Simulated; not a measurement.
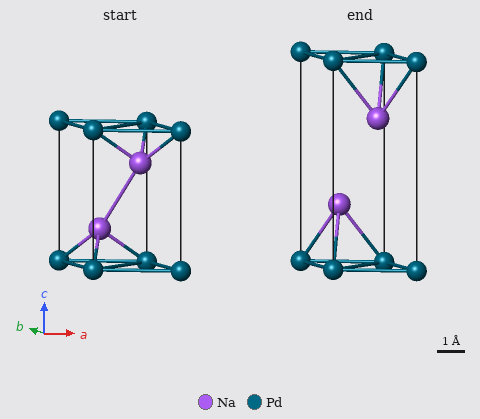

The structure of crystalline Na2Pd (a generated structure, set up in P-3m1) (coarse preliminary run) before (left) and after (right) a relaxation, at one scale.

A ball-and-stick model of the cell of the calculation, seen from a free direction.

These are results of DFT PBE, scalar-relativistic, plane waves, PAW, not measurements.

The input:
```yaml
crystal:
  lattice:
    - [3.30439109, 0.0, 0.0]
    - [-1.65219555, 2.86168663, 0.0]
    - [0.0, 0.0, 5.26251341]
  atoms:
    - { symbol: Na, position: [0.33333333, 0.66666667, 0.25200999] }
    - { symbol: Na, position: [0.66666667, 0.33333333, 0.74799001] }
    - { symbol: Pd, position: [0.0, 0.0, 0.0] }
basis:
  ecutwfc: 420
kpoints:
  mp_grid: { grid: [6, 6, 4] }
hamiltonian:
  xc: pbe
scf:
  occupations: { method: gaussian, width: 0.1 }
  lower_state_search: "off"
output:
  forces: true
  stress: true
  eigenvalues: true
relax:
  adjacent_minimum: "off"
  f_tol: 0.04
  max_steps: 70
  cell: { stress_tol: 0.4 }
```

Command:
```bash
dft run input.yaml --threads 1 --pin off --max-ram 2048MiB --backend cpu --events-out ev --progress --plain --runs-dir out
```

Describe what moved and what it gained.

Over 14 accepted moves (17 points after the start) the energy falls by 948 meV per atom. Largest force component: 3.5 eV/Å at the start, 0.0014 eV/Å at the end. The pressure goes from 33.31 to 0.13 GPa. The SCF was repeated 3 times at an unchanged geometry on a basis and grid sized afresh for the cell, which shifted the energy by 57.6 meV per atom at most. The largest moves relative to the cell, 0.27 Å, are those of Na1 and Na2. Na2 goes along −c. Pd stays in place. Cell: a = b 3.304 → 3.143 Å (−4.9 %), c 5.263 → 7.875 Å (+49.6 %). Volume +35.4 %. Some distances before and after: Na1–Na2 3.267 → 4.860 Å, Na1–Na2 (another image) 3.233 → 3.824 Å, Na1–Pd3 2.323 → 2.894 Å, Na1–Na1 3.304 → 3.143 Å. The space group stays P-3m1 (No. 164).

Cost: the PBE cell relaxation behind this (3 atoms in its input) took 31 s on one thread of Arm Neoverse V1, with a peak memory of 0.33 GiB. The host was shared, so the time is rough. The program was a development build.
